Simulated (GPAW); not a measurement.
## 1T-GeClBr monolayer: dipole along the normal against field, fitted and tested on a withheld row

System: 1T-GeClBr monolayer, 1 Br, 1 Ge and 1 Cl in the cell. Cell as run: a = 3.992, b = 3.992, c = 17.076 Å, angles 90.0, 90.0, 120.0°, 3 atoms. From the study “Screening of a field by 1T-GeClBr monolayer”.

Method: GPAW, PAW setups; layer in a repeated cell with vacuum, relaxation of atoms and in-plane cell; induced dipole against applied field (GPAW 26.7.0). Settings shared by all rows: cutoff 400 eV. The levels nearest the Fermi level on the mesh lie 2.54 eV apart, so the slab is gapped there: the smearing puts the Fermi level inside the gap, and from either face the ionisation energy is the work function plus 1.6 eV. Both are Kohn-Sham levels on the mesh, and semilocal gaps are too small, so the affinity tends to come out too large and the ionisation energy too small. The relaxation of atoms and cell ran in a fully periodic cell without the dipole layer, so the atoms of this polar layer felt a small spurious field. The layer's cell and atoms come from the relaxation; spin-orbit coupling and temperature are left out.

Results; the value marked ? is withheld:

| field (V/Å) | dipole along the normal (e·Å) |
| --- | --- |
| -0.2 | -0.0906 |
| -0.1 | -0.0562 |
| -0.05 | -0.0389 |
| 0 | ? |
| 0.05 | -0.0045 |
| 0.1 | 0.0128 |
| 0.2 | 0.0473 |
| 0.3 | 0.0818 |

Q: Fit the rows given and predict the dipole along the normal at field = 0 V/Å.

**Law.** In a weak field the induced dipole is proportional to the field, so the points should lie on a straight line whose intercept is the permanent dipole. In symbols, p = c0 + c1 F, with dipole along the normal in e·Å.

**Fit.** Least squares on 7 rows: the means are 0.0428571 for F and -0.0069 for the value; the sums about the means are Sxx = 0.182143 and Sxy = 0.06281. So c1 = Sxy/Sxx = 0.344839 and c0 = -0.0069 − c1 × 0.0428571 = -0.021679.

```
field (V/Å)  computed       fit  computed − fit
       -0.2   -0.0906  -0.09065         0.00005
       -0.1   -0.0562  -0.05616        -0.00004
      -0.05   -0.0389  -0.03892         0.00002
       0.05   -0.0045  -0.00444        -0.00006
        0.1    0.0128   0.01280         0.00000
        0.2    0.0473   0.04729         0.00001
        0.3    0.0818   0.08177         0.00003
```

The slope, 0.345 e Å²/V, is the response of the cell; times 14.40 eV Å it is a polarisability volume α of 4.97 Å³. Over the cell's area of 13.8 Å², 4πα/A = 4.52 Å, which in a slab model is d (1 − 1/ε).

**Prediction.** At field = 0 V/Å the law predicts -0.02168 e·Å. The computed value is -0.0212 e·Å, 0.00048 above the prediction (2.2 % of it). The row lies between fitted rows, so this is an interpolation. The miss is 13 times the rms residual of the fit, 0.00004.

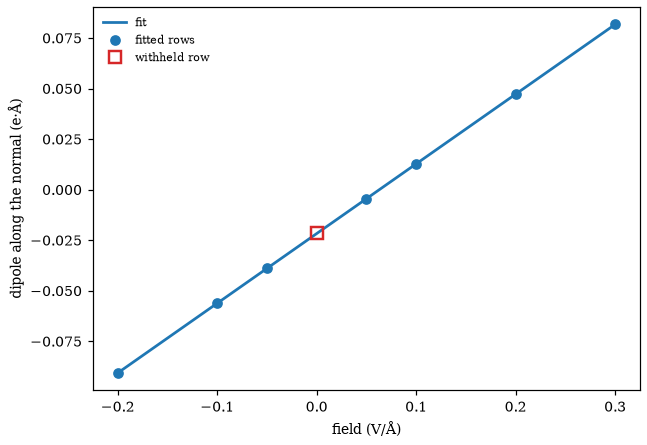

The rows, the fitted law and the withheld row.

Wall times in the study that this comes from, which may hold more runs than are used here (GPAW, whole script, PBE, GeBrCl, 3 atoms, k-mesh 12×12, cutoff 400 eV): 8 runs, 10 to 28 s each, on 1 thread of Intel Xeon Platinum 8559C (Emerald Rapids), shared host.

[Logs are printed without paths, hosts, clocks, repeated set-up lines and the standing remarks that a program may print on its own settings, such as how far it seeks lower states.]

[Hosts, paths, dates, database ids (printed as entryN), source tags and the programs' standing remarks are cut or masked in the printed files.]
